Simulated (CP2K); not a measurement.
# Disiloxane: bond lengths and angles

Disiloxane (Si₂H₆O), its geometry optimised with PBE in CP2K. Hydrogen atoms carry no label.

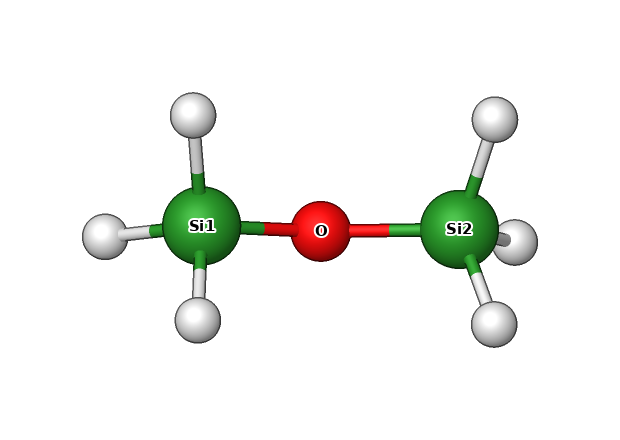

| bond | length (Å) |
| --- | --- |
| Si1–O | 1.647 |
| O–Si2 | 1.647 |

| angle | degrees |
| --- | --- |
| Si1–O–Si2 | 140.3 |

The run (CP2K, relaxation, PBE, H6OSi2, 9 atoms, basis TZV2P-MOLOPT) took 3.2 min on 2 threads of Intel Xeon 6975P-C (Granite Rapids), shared host.
